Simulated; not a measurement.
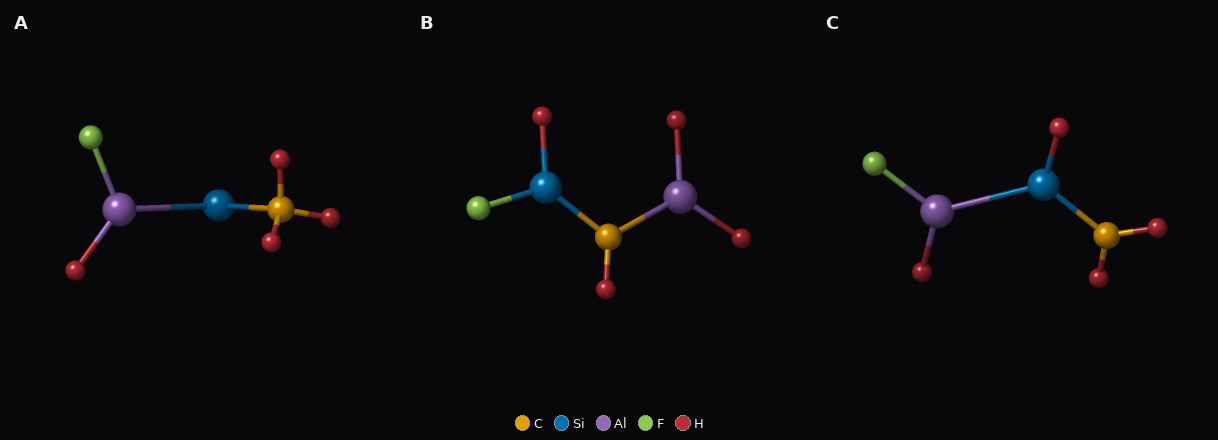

3 stationary structures of one formula. Geometries: PBE-D4/def2-SVP. Electronic energies: PBE-D4/def2-SVP, without zero-point energy. No frequency run is at hand to confirm each as a minimum. Each is one conformer, not always the lowest.

**Rank them by energy, lowest first.**

C is lowest (Cs); A lies 0.400 eV above it (C1), B lies 0.550 eV above it (Cs).

Cost: 3 timed runs behind this (inputs of 8 atoms) took 9 to 75 s of wall time each, on 2 threads of AMD EPYC 7B13 or AMD EPYC 9R45. The hosts were shared, and the program was a development build.
